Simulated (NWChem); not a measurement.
## SiNH$_{4}$O: energy and gradient calculation

The run: energy and gradient calculation of SiNH$_{4}$O, multiplicity 2. Method and program: wB97X/def2-SV(P), UKS (NWChem 7.3.0).

The geometry comes from this level: PBE0-D4/def2-TZVP.

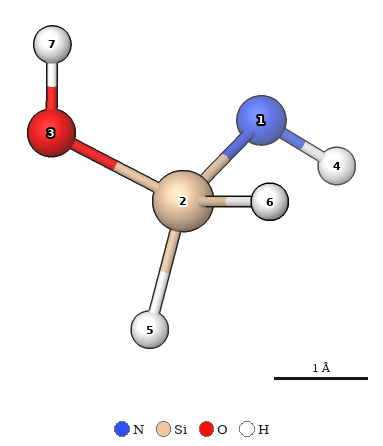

*The input geometry (ball-and-stick view, seen at a tilt; atoms are numbered from 1 in the order of the input).*

## Input
```
start mymol
memory total 2200 mb
charge 0

geometry noautosym nocenter noautoz
   N     -1.219700    -0.362600     0.666700
   Si     0.116600     0.212100    -0.290000
   O      1.398500    -0.795100    -0.146900
   H     -2.101000     0.125500     0.496300
   H     -0.184300     0.263000    -1.742100
   H      0.414600     1.577200     0.236200
   H      1.636600    -1.088000     0.734200
end

basis spherical bse
   * library "def2-SV(P)"
end

dft
   xc wb97x
   mult 2
   grid fine
   convergence energy 1e-08
   maxiter 100
   mulliken
   noprint "final vectors analysis"
end

task dft gradient
```

Machine: 1 thread of AMD EPYC (Zen 3), 24 GiB of memory available, shared host.

Launch command:
```bash
nwchem mymol.nw > mymol.out
```

## Log
```
Northwest Computational Chemistry Package (NWChem) 7.3.0
             --------------------------------------------------------

           Job information
           ---------------

    nwchem branch   = 7.3.0
    use scalapack   = T
    input           = mymol.nw
    prefix          = mymol.
    data base       = ./mymol.db
    status          = startup
    nproc           =        1

           Memory information
           ------------------

    heap     =     72089600 doubles =      550.0 Mbytes
    stack    =     72089597 doubles =      550.0 Mbytes
    global   =    144179200 doubles =     1100.0 Mbytes (distinct from heap & stack)
    total    =    288358397 doubles =     2200.0 Mbytes
    verify   = yes
    hardfail = no

           Directory information
           ---------------------

  0 permanent = .
  0 scratch   = .

                                NWChem Input Module
                                -------------------

 Scaling coordinates for geometry "geometry" by  1.889725989
 (inverse scale =  0.529177249)

                             Geometry "geometry" -> ""
                             -------------------------

 Output coordinates in angstroms (scale by  1.889725989 to convert to a.u.)

  No.       Tag          Charge          X              Y              Z
 ---- ---------------- ---------- -------------- -------------- --------------
    1 N                    7.0000    -1.21970000    -0.36260000     0.66670000
    2 Si                  14.0000     0.11660000     0.21210000    -0.29000000
    3 O                    8.0000     1.39850000    -0.79510000    -0.14690000
    4 H                    1.0000    -2.10100000     0.12550000     0.49630000
    5 H                    1.0000    -0.18430000     0.26300000    -1.74210000
    6 H                    1.0000     0.41460000     1.57720000     0.23620000
    7 H                    1.0000     1.63660000    -1.08800000     0.73420000

      Atomic Mass
      -----------

      N                 14.003070
      Si                27.976930
      O                 15.994910
      H                  1.007825

 Effective nuclear repulsion energy (a.u.)     110.7228314642

            Nuclear Dipole moment (a.u.)
            ----------------------------
        X                 Y               Z
 ---------------- ---------------- ----------------
     7.6503666922    -9.5467067217    -1.5943618166

            XYZ format geometry
            -------------------
     7
 geometry
 N                    -1.21970000    -0.36260000     0.66670000
 Si                    0.11660000     0.21210000    -0.29000000
 O                     1.39850000    -0.79510000    -0.14690000
 H                    -2.10100000     0.12550000     0.49630000
 H                    -0.18430000     0.26300000    -1.74210000
 H                     0.41460000     1.57720000     0.23620000
 H                     1.63660000    -1.08800000     0.73420000

 ==============================================================================
                                internuclear distances
 ------------------------------------------------------------------------------
       center one      |      center two      | atomic units |  angstroms
 ------------------------------------------------------------------------------
    2 Si               |   1 N                |     3.29011  |     1.74105
    3 O                |   2 Si               |     3.09257  |     1.63652
    4 H                |   1 N                |     1.93082  |     1.02175
    5 H                |   2 Si               |     2.80402  |     1.48382
    6 H                |   2 Si               |     2.82145  |     1.49305
    7 H                |   3 O                |     1.81140  |     0.95855
 ------------------------------------------------------------------------------
                         number of included internuclear distances:          6
 ==============================================================================

 ==============================================================================
                                 internuclear angles
 ------------------------------------------------------------------------------
        center 1       |       center 2       |       center 3       |  degrees
 ------------------------------------------------------------------------------
    2 Si               |   1 N                |   4 H                |   114.37
    1 N                |   2 Si               |   3 O                |   110.49
    1 N                |   2 Si               |   5 H                |   113.17
    1 N                |   2 Si               |   6 H                |   105.15
    3 O                |   2 Si               |   5 H                |   105.40
    3 O                |   2 Si               |   6 H                |   112.06
    5 H                |   2 Si               |   6 H                |   110.73
    2 Si               |   3 O                |   7 H                |   117.58
 ------------------------------------------------------------------------------
                            number of included internuclear angles:          8
 ==============================================================================

 Summary of "ao basis" -> "" (spherical)
 ------------------------------------------------------------------------------
       Tag                 Description            Shells   Functions and Types
 ---------------- ------------------------------  ------  ---------------------
 *                         def2-SV(P)                 on all atoms

                                 NWChem DFT Module
                                 -----------------

  bas_tag_lib: failed to locate basis n_def2-sv(p) in file [file]
 ------------------------------------------------------------------------
 bas_tag_lib: no such basis available                   0
 ------------------------------------------------------------------------
 ------------------------------------------------------------------------
  current input line :
    29: task dft gradient
 ------------------------------------------------------------------------
 ------------------------------------------------------------------------
 There is an error in the input file
 ------------------------------------------------------------------------

0:bas_tag_lib: no such basis available:Received an Error in Communication
  Errorcode: -1
```

## Outcome

- outcome: refused by the program

## What went wrong

The program refused the input: “bas_tag_lib: no such basis available”

The NWChem run behind this (7 atoms in its input) lasted 0.56 s of wall time on one thread of AMD EPYC 7B13 (Zen 3). The machine was shared, so the time is rough.
